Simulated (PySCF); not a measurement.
# C3H10O3Si: NMR shielding calculation

C3H10O3Si (trimethoxysilane), computed with GIAO PBE0/pcSseg-1 NMR shielding, non-relativistic, IEF-PCM acetone (PySCF 2.14.0).

The geometry comes from this level: PBE0-D3(BJ)/def2-SVP. It belongs to a series of runs on one base structure; here: solvent acetone. Figures and captions count atoms from 1; the log counts them from 0 in places.

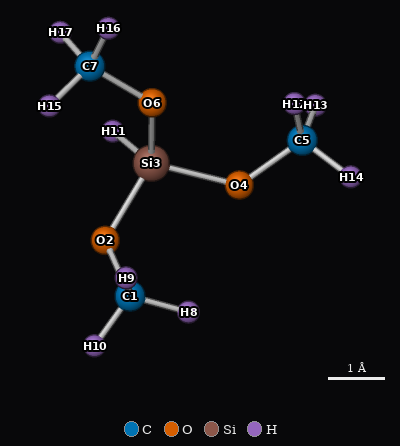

Fig. 1: The input geometry (ball-and-stick view, seen at a tilt; atoms are numbered from 1 in the order of the input).

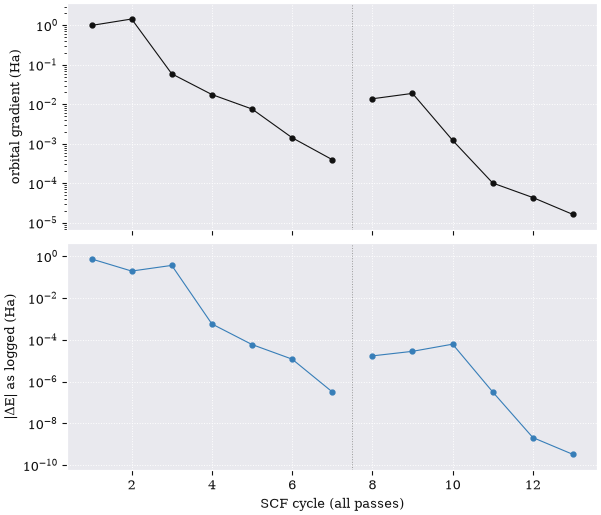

Fig. 2: Convergence of the self-consistent field: orbital gradient and size of the energy change against the SCF cycle. The dotted line marks the change from a coarse to the final integration grid. The first 7 cycles use a coarse grid, the final grid takes over at cycle 8, and the field converges after 13 cycles in all.

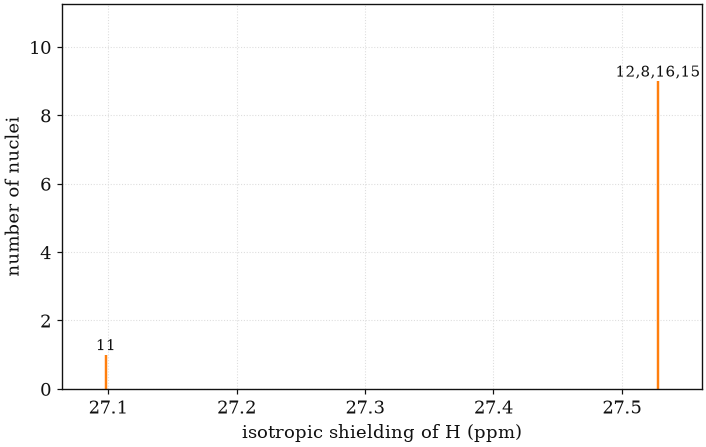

Fig. 3: Isotropic shieldings of the hydrogen nuclei in this fixed geometry, labelled by atom number; shielding grows to the right, so chemical shift grows to the left. The least shielded is H11 (27.1 ppm), the most shielded H10 (27.6 ppm).

The input that produced these results follows, with the program's output.

Input file:
```
{"job": {"kind": "nmr", "xc": "PBE0", "basis": "pcSseg-1", "solvent": "acetone", "pop": true}, "charge": 0, "multiplicity": 1}
C     -1.576867    -1.868301     0.683877
O     -1.288899    -1.064940    -0.430416
Si     0.031595    -0.094066    -0.576624
O      1.351454    -0.935418    -0.071083
C      2.517503    -0.425232     0.516977
O     -0.032666     1.243542     0.396996
C     -0.963259     2.283717     0.299440
H     -0.699888    -2.460489     0.994719
H     -1.907899    -1.263775     1.546982
H     -2.390146    -2.560940     0.419664
H      0.068651     0.300755    -2.003961
H      2.307250     0.457427     1.143286
H      3.258832    -0.139790    -0.249972
H      2.968225    -1.206112     1.148814
H     -1.996047     1.930155     0.468204
H     -0.733060     3.041177     1.064110
H     -0.930772     2.778709    -0.688534
```

The first line tells a small driver script what to run in PySCF; the rest is the geometry in Å.

Run as:
```bash
OMP_NUM_THREADS=1 python <driver script> task.json out
```

Log:
```
coarse grid: 14344 points
cycle   1  E = -634.8042769297  dE =  7.505e-01  |g| = 9.974e-01  |ddm| = 3.493e+00
cycle   2  E = -634.6068236919  dE =  1.975e-01  |g| = 1.450e+00  |ddm| = 1.669e+00
cycle   3  E = -634.9753243940  dE = -3.685e-01  |g| = 5.932e-02  |ddm| = 1.075e+00
cycle   4  E = -634.9759048453  dE = -5.805e-04  |g| = 1.772e-02  |ddm| = 3.987e-02
cycle   5  E = -634.9759647798  dE = -5.993e-05  |g| = 7.627e-03  |ddm| = 1.597e-02
cycle   6  E = -634.9759767626  dE = -1.198e-05  |g| = 1.429e-03  |ddm| = 5.021e-03
cycle   7  E = -634.9759770870  dE = -3.245e-07  |g| = 3.977e-04  |ddm| = 1.100e-03
final grid: 132896 points
cycle   8  E = -635.0471194781  dE = -1.718e-05  |g| = 1.385e-02  |ddm| = 1.874e-02
cycle   9  E = -635.0470911186  dE =  2.836e-05  |g| = 1.896e-02  |ddm| = 1.684e-02
cycle  10  E = -635.0471536186  dE = -6.250e-05  |g| = 1.228e-03  |ddm| = 1.036e-02
cycle  11  E = -635.0471539397  dE = -3.211e-07  |g| = 1.017e-04  |ddm| = 9.110e-04
cycle  12  E = -635.0471539418  dE = -2.109e-09  |g| = 4.368e-05  |ddm| = 1.363e-04
cycle  13  E = -635.0471539421  dE = -3.295e-10  |g| = 1.627e-05  |ddm| = 4.908e-05
converged SCF energy = -635.0471539421

GIAO shielding tensors (ppm)
atom      isotropic    diamagn.    paramagn.     s11        s22        s33       span
  0 C      133.965     243.593    -109.627    106.474    111.025    184.397     77.922
  1 O      303.211     400.001     -96.790    255.163    314.003    340.467     85.304
  2 Si     407.268     883.853    -476.585    397.891    408.380    415.534     17.643
  3 O      316.388     401.025     -84.637    268.850    318.234    362.080     93.230
  4 C      132.250     242.518    -110.268    105.010    107.214    184.525     79.515
  5 O      303.614     402.974     -99.360    232.173    327.425    351.244    119.071
  6 C      133.736     241.456    -107.720    106.060    110.330    184.818     78.758
  7 H       27.470      29.779      -2.308     22.691     26.359     33.361     10.670
  8 H       27.540      29.786      -2.246     23.009     25.649     33.961     10.952
  9 H       27.599      27.424       0.175     23.256     25.160     34.382     11.126
 10 H       27.098      31.691      -4.592     23.854     24.292     33.149      9.295
 11 H       27.444      30.071      -2.627     22.393     26.909     33.031     10.638
 12 H       27.586      27.975      -0.389     23.448     24.893     34.418     10.970
 13 H       27.569      27.866      -0.298     23.317     25.191     34.198     10.882
 14 H       27.509      28.910      -1.400     22.613     25.872     34.044     11.431
 15 H       27.476      27.591      -0.115     23.283     25.030     34.116     10.833
 16 H       27.559      28.172      -0.613     23.402     25.128     34.148     10.746
```

Key numbers:

```tsv
quantity	value
outcome	converged
total energy	−635.047154 hartree
HOMO	−8.16 eV
LUMO	1.49 eV
dipole moment	1.87 D
isotropic shielding, C	132.2 to 134.0 ppm
isotropic shielding, O	303.2 to 316.4 ppm
isotropic shielding, Si	407.3 ppm
isotropic shielding, H	27.1 to 27.6 ppm
hardware	1 CPU thread, shared host
wall time	57 s
peak memory	0.95 GiB
```

Hardware: one thread of Intel Xeon at 2.5 GHz. The machine was shared with other jobs.
